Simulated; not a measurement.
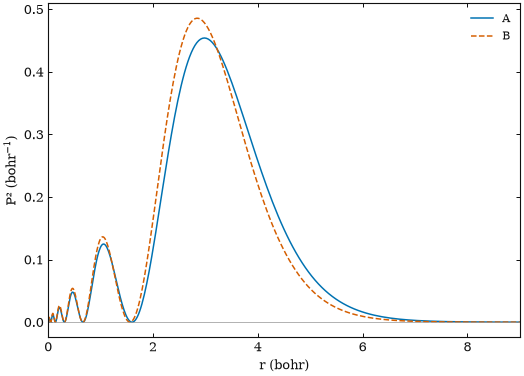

Sg³⁺ (Z = 106, 103 electrons) was computed in two configurations: [Rn] 5f13 6d2 7p2 (high spin); [Rn] 5f14 6d2 7p1 (high spin). Computed with the in-house radial solver: scalar-relativistic Kohn-Sham, r2SCAN, spin-polarised, spherical densities, finite nucleus.

The plot shows P² of the 7p up orbital in both runs (large components where relativistic).

**Assign A and B.**

A is [Rn] 5f14 6d2 7p1 (high spin) (⟨r⟩ = 3.22 bohr, eigenvalue −22.2 eV); B is [Rn] 5f13 6d2 7p2 (high spin) (⟨r⟩ = 3.06 bohr, eigenvalue −24.6 eV). The orbital is smaller where the other electrons screen the nucleus less.

Timing: of two timed runs behind this, the shorter took 0.44 s of wall time and the longer 0.49 s, on one thread (processor not recorded).
